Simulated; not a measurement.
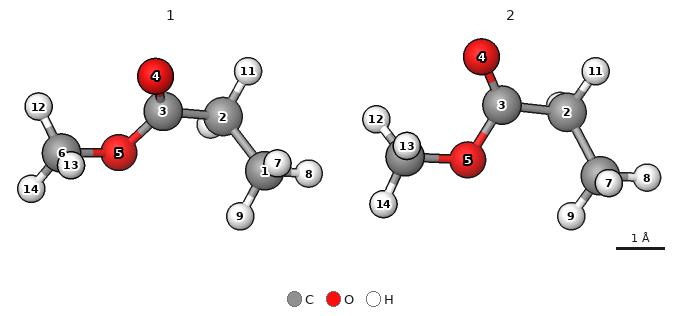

Two geometries of C$_{4}$H$_{8}$O$_{2}$, drawn at one scale. One is the start of a relaxation, the other its converged end. Style: ball-and-stick. Shown at a tilt.

All numbers below come from an electronic-structure code, RKS PBE0-D4/def2-TZVP. Settings: force threshold 0.005 eV/Å; at most 150 steps.

### Which geometry has the lower energy?

Structure 1 is the relaxed one. The start comes from PBE-D4/def2-SVP. Over 36 accepted moves (44 points after the start) the energy falls by 7.05 kJ/mol. The largest force component goes from 1.2 to 0.0034 eV/Å. The line search rejected the trial steps at points 11, 16, 17, 23, 29, 34, 37, 41 of the run, counted from 0. The forces were under the threshold at step 18 (counted from 0), but the run went on from there. An O atom moves most after the best rigid fit: 0.69 Å. By element the largest moves are O 0.69 Å, H 0.57 Å, C 0.18 Å. Among the contacts that change: C–O 1.361 → 1.342 Å, C–C 1.518 → 1.502 Å, C–H 1.107 → 1.092 Å, C–O 1.216 → 1.202 Å. Bond angles that change, for instance: C–C–C 115.2° → 110.8°, C–C–H 106.5° → 109.2°, H–C–H 106.3° → 108.9°. Among other motions, groups turn about C–C by about 45°.

Timing: the PBE0-D4/def2-TZVP relaxation behind this (14 atoms in its input) took 85 s on one NVIDIA H100 GPU, with 2 threads of AMD EPYC 7R13. Launch command: `dft run in.yaml --threads 2 --pin off --events-out ev --progress --plain --max-ram 20480MiB --backend cuda --devices 0, --max-vram 18GiB`. The host and GPU were shared, so the time is rough. The program was a development build.
